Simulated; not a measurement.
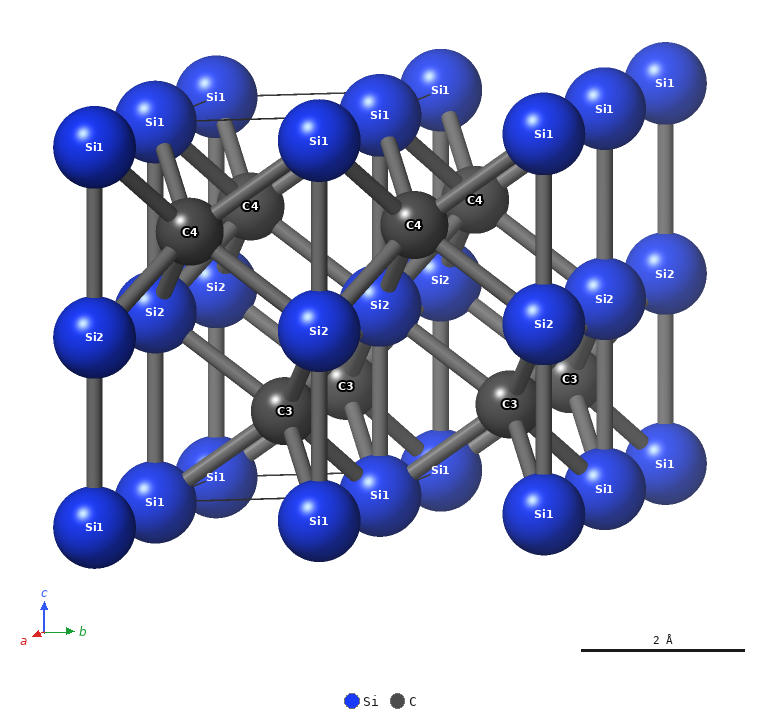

*The input geometry (ball-and-stick view of the cell of the calculation, repeated 2 × 2 × 1, seen slightly off an axis; atoms are numbered from 1 in the order of the input). An atom can appear more than once, as a periodic image.*

Near neighbours in the periodic cell (some may lie outside the picture): Si has 6 C at 2.03 Å and 2 Si at 2.35 Å; C has 6 Si at 2.03 Å.

# Wannier-function calculation, with input and output: SiC

The run: Wannier-function calculation of SiC (P6₃/mmc, 4 atoms in the cell). Method and program: maximally localised Wannier functions of PBE bands, plane waves, PAW, no spin polarisation.

The structure was built on a prototype by a generator. The geometry comes from this level: r2SCAN. It belongs to a series of runs on one base structure; here: anion s p. Figures and captions count atoms from 1; the log counts them from 0 in places.

Output:
```
scf.n_extra_bands = 6 over 8 filled bands (N_el = 16.0): the run solves 14 bands
Engine: dft, aarch64-unknown-linux-gnu
Pseudopotentials: kind: paw
Pseudopotential: Si, paw, valence charge 4, recommended cutoff 420 eV (normal), Si.paw
Pseudopotential: C, paw, valence charge 4, recommended cutoff 420 eV (normal), C.paw
Functional definition: PBE
  parameter kappa = 0.804
  parameter beta = 0.06672455060314922
  exchange = pbe_x(kappa = kappa, mu = beta*pi^2/3)
  correlation = pbe_c(beta = beta)
Crystal: 4 atoms, lattice volume = 33.234 Å³
Basis set: ecut = 420 eV, 651 PW (Γ)
Bands: 14, of which v1, the nominal top of the filled ones, is band 8 counted from 1 (7 counted from 0)
Symmetry: 24 space group operations
Space group: P63/mmc (ITA 194), of the structure as read, at distance tolerance 3.2e-5 Å
k-points: 36 of 324
Non-local potential: Si, projectors of the file, l = 0: 2, l = 1: 2, l = 2: 2
Non-local potential: C, projectors of the file, l = 0: 2, l = 1: 2, l = 2: 1
PAW form: soft (Blöchl's): semilocal exchange-correlation on the pseudo side does not see the compensation charge
PAW one-centre angular grid: Si, 110 points (default); XC on 64 Gauss nodes
PAW one-centre angular grid: C, 110 points (default); XC on 64 Gauss nodes
Initial density: superposition of atomic densities (neutral atoms: chi_scale 0, normalization atom), corrected by the library's trained network
Initial wavefunctions: pseudopotential atomic-orbital guess
Functional: x = pbe(κ = 0.804, μ = 0.2195149727645171), c = pbe(β = 0.06672455060314922)
SCF iter   1: F=—  HF=-1771.185165 eV  |F-HF|=—  |Δ(HF+E_count)|=         —  Δρ=4.54e-3  dr2=4.58e-3  ethr=1.77e-3  ⟨swp⟩=5.9  Hψ=3208  notcnv=0  defer=1
preconditioner: auto → none  [insulator: Δε(μ)=0.192 eV  Ē_g=13.797 eV  σ=0.020 eV  W_gap=0.94  n_scr=2 (ndim 8)  ℏωp=25.8 eV  f_vac=0.000  D(μ)=0.30/eV (n_scr^D=0)  ε∞_Penn≈4.5]
SCF iter   2: F=—  HF=-1771.184970 eV  |F-HF|=—  |Δ(HF+E_count)|=   1.94e-4  Δρ=2.00e-3  dr2=7.33e-4  ethr=2.86e-5  ⟨swp⟩=2.5  Hψ=1197  notcnv=0  defer=60
SCF iter   3: F=—  HF=-1771.185181 eV  |F-HF|=—  |Δ(HF+E_count)|=   2.11e-4  Δρ=2.51e-4  dr2=9.97e-6  ethr=4.58e-6  ⟨swp⟩=2.3  Hψ=787  notcnv=0  defer=60
SCF iter   4: F=—  HF=-1771.185191 eV  |F-HF|=—  |Δ(HF+E_count)|=   9.16e-6  Δρ=7.03e-5  dr2=5.12e-7  ethr=6.23e-8  ⟨swp⟩=2.6  Hψ=738  notcnv=0  defer=60
iter 5 did not close the SCF: its close was put off for the readings that it lacked (scf_convergence_deferred on its scf_iter line)
SCF iter   5: F=-1771.185192 eV  HF=-1771.185192 eV  |F-HF|=1.09e-8  |Δ(HF+E_count)|=   1.28e-6  Δρ=9.28e-6  dr2=1.57e-8  ethr=3.20e-9  ⟨swp⟩=2.2  Hψ=694  notcnv=0  defer=60
SCF iter   6: F=-1771.185192 eV  HF=-1771.185192 eV  |F-HF|=5.59e-11  |Δ(HF+E_count)|=   1.64e-8  Δρ=6.48e-7  dr2=8.30e-11  ethr=9.82e-11  ⟨swp⟩=4.4  Hψ=2030  notcnv=0
SCF 1 converged in 6 iterations: F = -1771.185192 eV  dr2 = 8.30e-11
  greatest PAW one-centre occupation: 0.649 electrons in one spin orbital (limit 2), on the C atom at site 3 (counted from 0), in its partial waves of l = 0
```

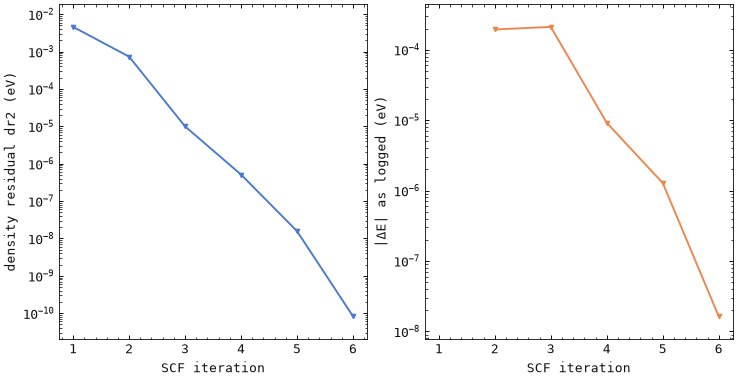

*Convergence of the self-consistent field: density residual dr2 and size of the energy change against the SCF iteration.*

The residual falls at every step.

```
NSCF: frozen V_eff on 93 k-points
NSCF: frozen V_eff on 25 k-points
WARN: eigensolver did not converge in 5 slots of this pass, the one above among them; of largest residual over every band (k=9): 1 band(s) unlocked (lowest unlocked band 13, counted from 0; max residual 1.02e-4 eV among the unlocked bands, 1.02e-4 eV over every band); of lowest unlocked band (k=3): band 13
the Wannier pass solved 25 of the 144 points of its mesh, and has the states at the others by symmetry: states obtained by the crystal's operations at points that were solved too leave a residual of 3.44e-13 eV (read by the count's bands and the next), within 5.56e-6 eV
SCF converged after 6 iterations
Free energy (F): -1771.185192 eV
Harris-Foulkes:  -1771.185192 eV  (|F-HF|=5.59e-11)
Internal energy: -1771.184713 eV  (E = F + TS)
E sigma→0 (E₀):  -1771.184952 eV
Entropy (-TS):   -0.000479 eV (-0.120 meV/atom)
Fermi energy:    13.726505 eV
--- Per-component energies (eV) ---
  E_band       = 107.082206
  E_kinetic    = 280.097699
  E_local      = -111.209381  (includes V_loc(G=0)·N_el)
  E_nonlocal   = 99.925859
  E_hartree    = 39.452130
  E_xc         = -213.721943
  E_vxc        = -222.721375  (∫ρ·V_xc dr)
  E_paw        = -1223.579745  (= ΣΔE_a)
  E_vpaw       = -17.914964  (= ΣTr[D̂ρ^β])
  E_aug_tail   = 0.000023  (compensation charges beyond the density's cutoff)
  E_ewald      = -642.149355
  E_smearing   = -0.000479  (= −TS)
  E_closure    = 0.000000  (closes the sum)
  Σ components = -1771.185192   (vs F -1771.185192, Δ=0.00e0)
--- Band table (eV; the first three rows and the last of 36) ---
  k-point 0: bands = ["-4.4871", "0.5003", "2.4621", "13.0214", "13.0214", "13.5673", "13.5673", "14.0538", "19.2249", "19.6055", "21.6431", "22.0297", "22.0297", "23.5260"]
  k-point 1: bands = ["-4.1138", "-1.2266", "4.7995", "11.9827", "13.1397", "13.1397", "13.5346", "13.5346", "19.4266", "19.6353", "21.2681", "21.2681", "21.7218", "21.7218"]
  k-point 2: bands = ["-3.0069", "-3.0069", "8.3360", "8.3360", "13.3813", "13.3813", "13.3813", "13.3813", "19.6140", "19.6140", "20.8826", "20.8826", "20.8826", "20.8826"]
  k-point 35: bands = ["2.4467", "2.4467", "4.1928", "4.1928", "5.5972", "5.5972", "12.6635", "12.6635", "17.8504", "17.8504", "18.6354", "18.6354", "23.8318", "23.8318"]
Wannier search: line search 1 of at most 3000: gauge-dependent spread (as the search counts it) 4.3177586 Å², largest recent change 7.2e-1 Å² and fall left 5.5e-3 Å² against conv_tol 1.0e-8 Å², 0 stops escaped
```

File v_z.tsv:
```
# z_ang	v_es[eV]	v_tot[eV]
# format = dft-planar-average/11
# xc	pbe
# density_cutoff_ev	1680
# datasets	Si=:simpson_from_first_knot:soft	C=:simpson_from_first_knot:soft
# lattice	2.856852842	0.000000000	0.000000000
# lattice	-1.428426421	2.474107136	0.000000000
# lattice	0.000000000	0.000000000	4.701993888
# sites	4
# site	14	0.000000000	0.000000000	0.000000000
# site	14	0.000000000	0.000000000	2.350996944
# site	6	0.000000000	1.649404757	1.175498472
# site	6	1.428426421	0.824702379	3.526495416
0.000000	-2.265386e0	-1.475159e1
0.146937	-1.624671e0	-1.409938e1
0.293875	1.116033e-1	-1.232521e1
0.440812	2.470977e0	-9.896228e0
0.587749	4.501750e0	-7.915180e0
0.734687	5.210507e0	-7.480440e0
0.881624	4.545088e0	-8.395967e0
1.028561	3.421241e0	-9.649883e0
1.175498	2.915737e0	-1.021644e1
1.322436	3.421241e0	-9.649883e0
1.469373	4.545088e0	-8.395967e0
1.616310	5.210507e0	-7.480440e0
1.763248	4.501750e0	-7.915180e0
1.910185	2.470977e0	-9.896228e0
2.057122	1.116033e-1	-1.232521e1
2.204060	-1.624671e0	-1.409938e1
2.350997	-2.265386e0	-1.475159e1
2.497934	-1.624671e0	-1.409938e1
2.644872	1.116033e-1	-1.232521e1
2.791809	2.470977e0	-9.896228e0
2.938746	4.501750e0	-7.915180e0
3.085683	5.210507e0	-7.480440e0
3.232621	4.545088e0	-8.395967e0
3.379558	3.421241e0	-9.649883e0
3.526495	2.915737e0	-1.021644e1
3.673433	3.421241e0	-9.649883e0
3.820370	4.545088e0	-8.395967e0
3.967307	5.210507e0	-7.480440e0
4.114245	4.501750e0	-7.915180e0
4.261182	2.470977e0	-9.896228e0
4.408119	1.116033e-1	-1.232521e1
4.555057	-1.624671e0	-1.409938e1
```

File wannier.spreads.toml:
```
omega_i_ang2 = 8.88200409315371
omega_d_ang2 = 0.0389198497293904
omega_od_ang2 = 1.8999181752025143
omega_total_ang2 = 10.820842118085615
least_projectability = 0.6442175550248046
b_vectors_match_mmn = true
n_iter = 32
converged = true
rejected_fitted_steps = 0

[[wannier]]
r = [1.4284264191469127, 1.4392227525355328, 3.6828249653269585]
spread = 1.2509888876543087

[[wannier]]
r = [1.9606166785750825, 0.5174421924787678, 3.6828249543520504]
spread = 1.2509888892251588

[[wannier]]
r = [0.5321902463686756, 1.9566649380954848, 1.3318280336498058]
spread = 1.2509889038110087

[[wannier]]
r = [-0.0000000003031547314366237, 1.0348843875027056, 1.3318280133473723]
spread = 1.2509889038479982

[[wannier]]
r = [0.8962361825439942, 0.5174421950106065, 3.6828249761381775]
spread = 1.2509889245184809

[[wannier]]
r = [-0.5321902396371136, 1.9566649315910527, 1.3318280378943188]
spread = 1.2509889269542107

[[wannier]]
r = [-0.000000006151697151176546, 1.6494047711285271, 0.6958657165982632]
spread = 1.6574543264249986

[[wannier]]
r = [1.428426404970247, 0.8247023723313562, 3.046862680775704]
spread = 1.6574543556499677

[[curvature_check]]
after_line_search = 13
omega_tilde_before_ang2 = 3.1317763157852503
krylov_steps = 44
lowest_ritz_value_ang2 = -2.0977876677067644
residual_ang2 = 4.1412747013233775e-17
settled = true
first_negative_step = 3
curvature_along_ang2 = -1.4466798695327217
angle_rad = 0.7513251958083069
omega_tilde_after_ang2 = 2.7939623562805926
outcome = "escaped"

[[curvature_check]]
after_line_search = 32
omega_tilde_before_ang2 = 1.9388380249319046
krylov_steps = 41
lowest_ritz_value_ang2 = 0.3048675542192743
residual_ang2 = 1.3875904294914942e-9
settled = true
outcome = "no-negative-curvature"
```

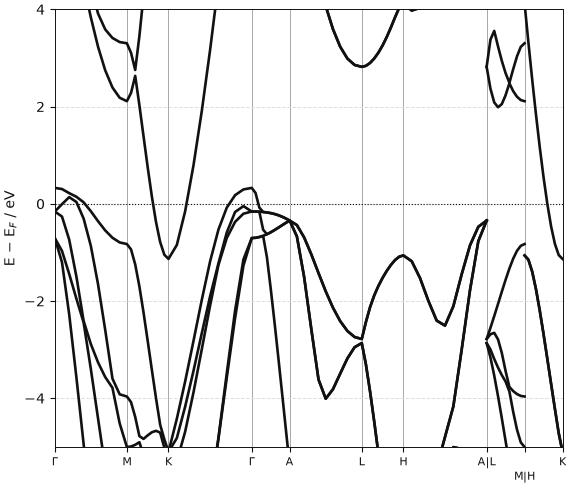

*Band structure along Γ–M–K–Γ–A–L–H–A|L–M|H–K, with energies from the Fermi level.*

Bands cross the Fermi level: a metal at this level of theory.

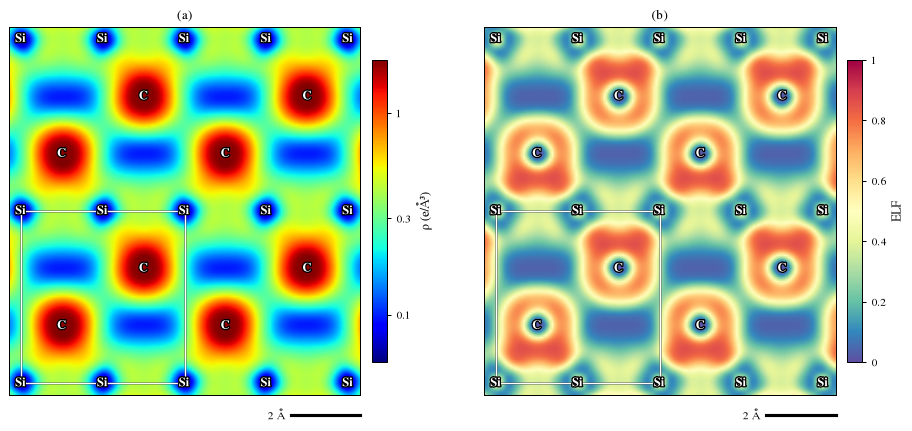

*(a) valence pseudo-density; (b) electron localisation function on the (110) plane of the conventional cell.*

Atoms in the plane: Si and C. Si–C (2.03 Å): ρ is about 0.68 e/Å³ halfway; the ELF peaks at about 0.85 between the atoms (a covalent bond). Si–Si (2.35 Å): ρ is about 0.41 e/Å³ halfway, a local maximum along the line; the ELF is about 0.40 at the midpoint. Away from the nuclei the density in this plane falls to 0.1 e/Å³ at its lowest. In a PAW calculation such maps are meaningful between the atoms, not at the nuclei.

This output came from the following input.

The input:
```yaml
crystal:
  lattice:
    - [2.856852842, 0.0, 0.0]
    - [-1.428426421, 2.474107136, 0.0]
    - [0.0, 0.0, 4.7019938879]
  atoms:
    - { symbol: Si, position: [0.0, 0.0, 0.0] }
    - { symbol: Si, position: [0.0, 0.0, 0.5] }
    - { symbol: C, position: [0.3333333333, 0.6666666667, 0.25] }
    - { symbol: C, position: [0.6666666667, 0.3333333333, 0.75] }
kpoints:
  mp_grid: { grid: [9, 9, 4] }
  band_path:
    path:
      - [[0.0, 0.0, 0.0], [0.5, 3.935331752711e-17, -4.416903887987e-19], [0.3333333333333, 0.3333333333333, -2.944602591957e-19], [0.0, 0.0, 0.0], [9.554634512295e-37, 8.970308944741e-37, 0.5], [0.5, 3.939398050754e-17, 0.5], [0.3333333333333, 0.3333333333333, 0.5], [9.554634512295e-37, 8.970308944741e-37, 0.5]]
      - [[0.5, 3.939398050754e-17, 0.5], [0.5, 3.935331752711e-17, -4.416903887987e-19]]
      - [[0.3333333333333, 0.3333333333333, 0.5], [0.3333333333333, 0.3333333333333, -2.944602591957e-19]]
    npoints: 10
hamiltonian:
  xc: pbe
scf:
  occupations: { method: fermi_dirac, width: 0.02 }
  n_extra_bands: 6
output:
  forces: false
  stress: false
  eigenvalues: true
  wannier:
    kmesh: [6, 6, 4]
    projections: [{ species: C, l: s, shell: 2 }, { species: C, l: p, shell: 2 }]
    minimise: true
    write_hr: true
    conv_tol: 1.0e-08
    max_iter: 3000
  write_density: true
  write_potential: true
  elf: true
  volumetric_format: npy
```

File wannier.win:
```
! dft wannier90 interface
! projections by site (counted from 0) and shell: 2 2S, 3 2S, 2 2P, 3 2P
! states of the run's bands (counted from 1): 1-8
! their least projectability: 0.6442
num_bands = 8
num_wann  = 8
num_iter  = 2000
conv_tol = 1e-8
conv_window = 5
guiding_centres = true
write_hr = true

begin unit_cell_cart
Ang
        2.856852841973574                      0.0                      0.0
       -1.428426420986787       2.4741071360228855                      0.0
                      0.0                      0.0             4.7019938879
end unit_cell_cart

begin atoms_frac
Si                       0.0                      0.0                      0.0
Si                       0.0                      0.0                      0.5
C         0.3333333333333333       0.6666666666666666                     0.25
C         0.6666666666666666       0.3333333333333333                     0.75
end atoms_frac

mp_grid = 6 6 4
```

Command:
```bash
dft run input.yaml --threads 4 --pin off --max-ram 3686MiB --backend cpu --events-out ev --progress --plain --runs-dir out
```

Key numbers:

```csv
quantity,value
outcome,converged
space group (tolerance 0.01 Å),P6₃/mmc (194)
electrons treated,16
free energy,−1771.1852 eV
total spread of the Wannier functions,10.821 Å²
Fermi energy,13.727 eV
band gap,none (metallic)
hardware,"4 threads of Arm Neoverse V1, 24 GiB of memory available, shared host"
wall time,1.2 s (CPU time 3.8 s)
peak memory,0.29 GiB
```

Remarks:

Warnings of the run: the eigensolver left some states unconverged.
